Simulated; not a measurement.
## How methods differ on [BNH4]− (SMILES [BH2-]N)

The species is [BNH4]− (6 atoms), meant as a doublet with charge -1. As SMILES, `[BH2-]N`. The coordinates come from a GFN2-xTB relaxation.

```xyz
6

B    -0.4092   -0.6844    0.1812
N    -0.1751    0.8689    0.0985
H     0.6202   -1.3231    0.5739
H    -0.8077   -1.1319   -0.9153
H     0.2962    1.1340   -0.7764
H     0.4756    1.1365    0.8381
```

Quantity: the energy change with the B1–H3 bond stretched from 1.274 to 3.184 Å, in eV. The values are calculated.

| level | kind | program | value (eV) | less FCI/STO-3G | CPU time (all runs) |
| --- | --- | --- | --- | --- | --- |
| U-revPBE/STO-3G | GGA | unnamed code | 4.51 | -1.23 | 3.4 s |
| U-r2SCAN/STO-3G | meta-GGA | unnamed code | 4.88 | -0.86 | 5.2 s |
| U-r2SCAN0/STO-3G | hybrid meta-GGA | unnamed code | 5.28 | -0.46 | 8.6 s |
| UB3LYP/STO-3G | global hybrid | unnamed code | 4.86 | -0.88 | 2.4 s |
| UB2PLYP/STO-3G | double hybrid | unnamed code | 5.35 | -0.39 | 4.5 s |
| RPA@PBE/STO-3G | RPA | unnamed code | 4.31 | -1.43 | 4.6 s |
| UMP2/STO-3G | perturbation theory | unnamed code | 5.83 | +0.09 | 0.17 s |
| UBCCD(T)/STO-3G | coupled cluster or CI | unnamed code | 5.80 | +0.06 | 0.51 s |
| FCI/STO-3G | exact in the basis | unnamed code | 5.74 | 0.00 | 19 s |

FCI/STO-3G is exact within its basis and frozen core, so for wave-function methods in that basis the difference is their error; functionals converge differently with the basis, so for them it is only a difference. Sets without diffuse functions describe the anion poorly. The first shape isn't each level's own minimum. The values span 4.31 to 5.83 eV. Spin contamination of the reference (⟨S²⟩ at least 0.1 too high) touches U-revPBE/STO-3G, U-r2SCAN/STO-3G, U-r2SCAN0/STO-3G, UB3LYP/STO-3G, UB2PLYP/STO-3G, RPA@PBE/STO-3G, UMP2/STO-3G, UBCCD(T)/STO-3G. All rows use very small basis sets, so even the best lies far from the true value. CPU times are rough (shared hosts): they show what a rung costs within a factor of a few.

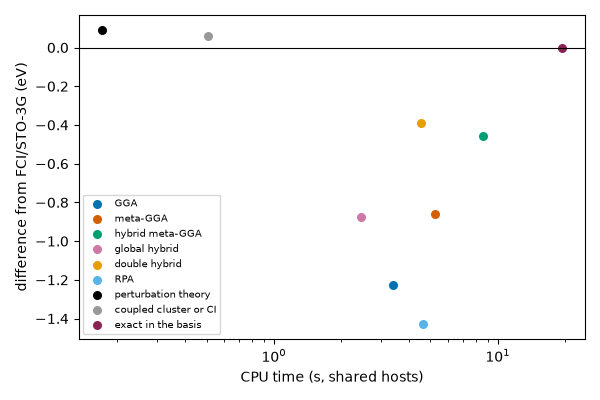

Difference from FCI/STO-3G against processor time, one point a level.

Hardware for the timed runs behind this: one thread of Arm Neoverse V2. The machines were shared with other jobs. The program was a development build.
